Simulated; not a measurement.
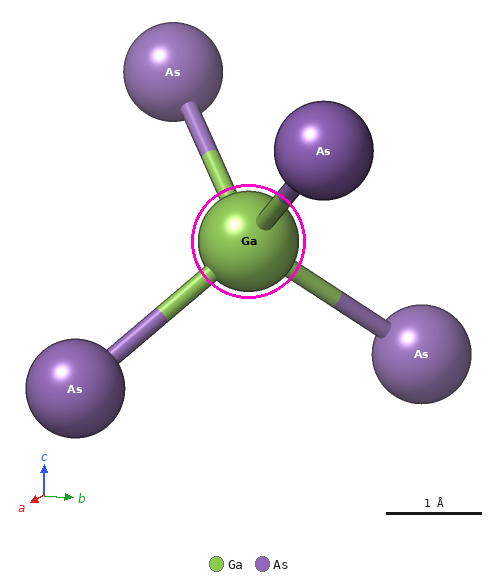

Perfect GaAs. Style: ball-and-stick. Shown: the atoms within 3.8 Å of one point, slightly off an axis.

Level of theory: DFT, PBEsol, PAW, plane waves. (plane-wave cutoff 420 eV; k-point mesh 1 × 1 × 1; mesh shifted by (0.25, 0.25, 0.25); no spin polarisation) Fermi-Dirac smearing of 0.01 eV. A uniform background neutralises the charged cell. The axes drawn are those of the host's conventional cell.

A gallium atom is replaced by tin at the ringed place, in charge state −1. The supercell has 128 sites, and the atoms are relaxed at the host's cell.

### Predict the relaxed surroundings of the defect.

In the host the Ga atom has 4 As at 2.45 Å; the Sn atom ends with 4 As at 2.60 to 2.63 Å. Of the host's atoms, an arsenic atom moves furthest from its site, by 0.16 Å.

The relaxed defect, seen from the same direction:

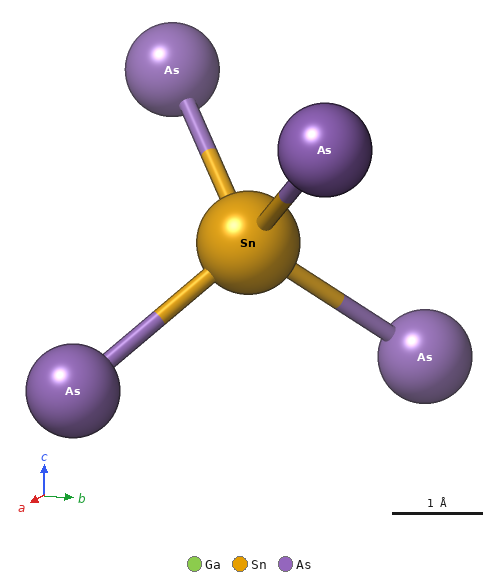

Limits of the set-up: the cell is charged, on a uniform background, and energies carry no finite-size correction.

The PBEsol relaxation behind this (128 atoms in its input) took 12 s (wall time) on one NVIDIA GB200 GPU, with 8 threads of Arm Neoverse V2. The machine was shared with other jobs. The program was a development build.
